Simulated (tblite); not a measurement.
# Frequency calculation, with input and output: C₂H₉F₃S₂Si₃

- system: C₂H₉F₃S₂Si₃
- method: GFN2-xTB harmonic vibrations, gas phase (tblite 0.8.0)

It belongs to a series of runs on one base structure; here: H on C replaced by SCF3.

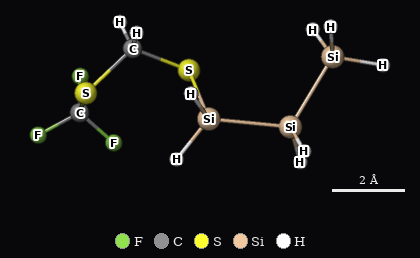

Fig. 1: The input geometry (ball-and-stick view, seen at a tilt). Bond lengths as drawn: C–F 1.33 Å, C–H 1.09 Å, C–S 1.80 to 1.83 Å, H–Si 1.46 to 1.47 Å, Si–Si 2.31 to 2.33 Å and S–Si 2.18 Å.

Input:
```
{"job": {"kind": "ir", "xc": "GFN2-xTB", "basis": "xTB"}, "charge": 0, "multiplicity": 1}
F     -3.859262    -1.369471    -0.876850
C     -3.764744    -0.381385     0.010550
F     -3.107545    -0.856078     1.067807
F     -4.996581    -0.081932     0.413743
S     -2.973401     1.105097    -0.694290
C     -1.622406     0.300746    -1.630322
S     -0.416403    -0.611641    -0.654669
Si     0.402539     0.972249     0.601596
Si     2.461510     0.172537     1.292116
Si     3.767372    -0.824607    -0.353422
H     -2.064206    -0.395050    -2.339857
H     -1.138299     1.123893    -2.150988
H     -0.671983     1.266023     1.549654
H      0.416182     2.105097    -0.330850
H      2.243586    -0.727358     2.433576
H      3.112611     1.349218     1.891111
H      3.012915    -1.845119    -1.079489
H      4.968993    -1.462639     0.189696
H      4.219319     0.169670    -1.331409
```

The first line tells a small driver script what to run in tblite; the rest is the geometry in Å.

Hardware: 1 CPU thread, shared host.

Launch command:
```bash
OMP_NUM_THREADS=1 python <driver script> task.json out
```

Output:
```
mode    cm-1     km/mol
  1       5.2      0.04
  2      12.0      0.02
  3      21.1      0.71
  4      30.0      0.32
  5      34.0      0.58
  6      56.4      0.11
  7      79.2      1.82
  8     101.2      0.41
  9     131.3      6.60
 10     210.4      6.72
 11     242.3      0.40
 12     293.6      2.42
 13     320.2     45.42
 14     331.9      7.58
 15     358.2      7.24
 16     393.1     36.98
 17     424.3     13.53
 18     435.7     10.64
 19     456.4     13.01
 20     466.3     27.59
 21     479.4     20.05
 22     490.1      8.62
 23     511.6     31.59
 24     562.5     14.06
 25     595.4      7.30
 26     608.3    911.62
 27     649.0     22.75
 28     677.7     54.81
 29     692.4    191.09
 30     706.8     69.06
 31     774.8    493.52
 32     804.4    266.95
 33     805.1     84.32
 34     810.2    113.92
 35     817.2     45.21
 36     832.4    112.26
 37    1012.4    250.40
 38    1067.9    300.76
 39    1083.3    200.91
 40    1099.1     51.84
 41    1177.1     72.42
 42    1386.4      3.68
 43    2166.2    272.09
 44    2181.3     47.55
 45    2207.4    217.61
 46    2235.1    441.13
 47    2242.2    284.88
 48    2254.9    163.80
 49    2270.3    261.76
 50    2998.3      0.49
 51    3009.2      0.39
```

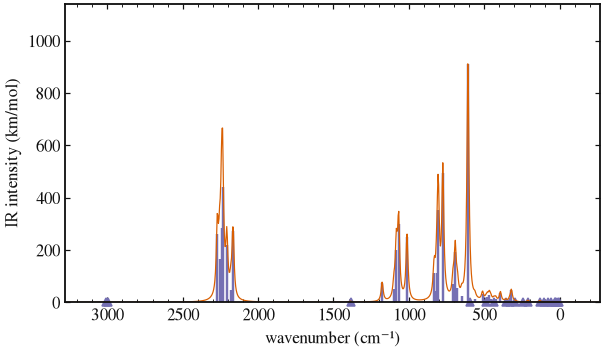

Fig. 2: Harmonic infrared spectrum, unscaled: sticks (degenerate modes added up, dark ones marked on the axis) with a Lorentzian envelope of 16 cm⁻¹ full width, scaled to the tallest stick. 51 modes from 5 to 3009 cm⁻¹, none imaginary. The strongest line is at 608 cm⁻¹ (912 km/mol).

Summary:

| quantity | value |
| --- | --- |
| outcome | converged |
| total energy | −945.4639 eV |
| zero-point energy | 62.3450 kcal/mol |
| wall time | 2.5 s |
| peak memory | 0.18 GiB |

Hardware: one thread of Arm Neoverse N1. The machine was shared with other jobs.
